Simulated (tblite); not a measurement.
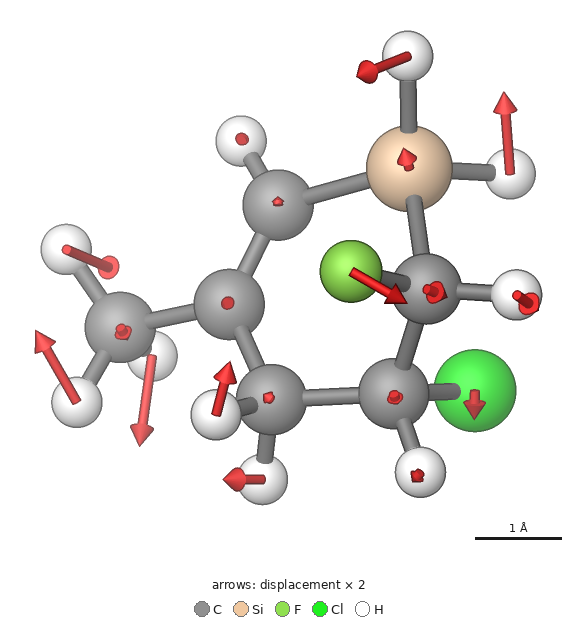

This is a relaxation of C₆H₁₀ClFSi. The starting structure is drawn; red arrows show the displacements, magnified 2 times. The two geometries are superimposed by the best rigid fit.

A ball-and-stick model, seen at a tilt.

Computed with GFN2-xTB geometry optimisation, gas phase (tblite). 

Atoms of which element are displaced furthest, and by how much?

Answer. Hydrogen: up to 0.67 Å, against 0.38 Å for fluorine.

What did the optimiser do to the structure, and how much energy did it gain?

Answer. Over 84 geometry steps the energy falls by 0.544 eV. The largest move after the best rigid fit is that of an H atom, 0.67 Å. By element the largest moves are H 0.67 Å, F 0.38 Å, C 0.19 Å, Cl 0.18 Å, Si 0.15 Å. Some distances before and after: Cl–Si 2.913 → 3.236 Å, C–C 1.482 → 1.524 Å, C–C 1.469 → 1.506 Å, C–Si 1.832 → 1.868 Å. Bond angles that change, for instance: Si–C–C 102.7° → 110.3°, F–C–H 111.8° → 105.2°, C–Si–H 112.7° → 106.2°. Among other motions, torsion angles change about C–C by about 30°.

Time and hardware: the GFN2-xTB geometry optimisation behind this (19 atoms in its input) took 0.79 s of wall time on one thread of Arm Neoverse V1, with a peak memory of 0.18 GiB. The host was shared with other jobs, which can slow a run.
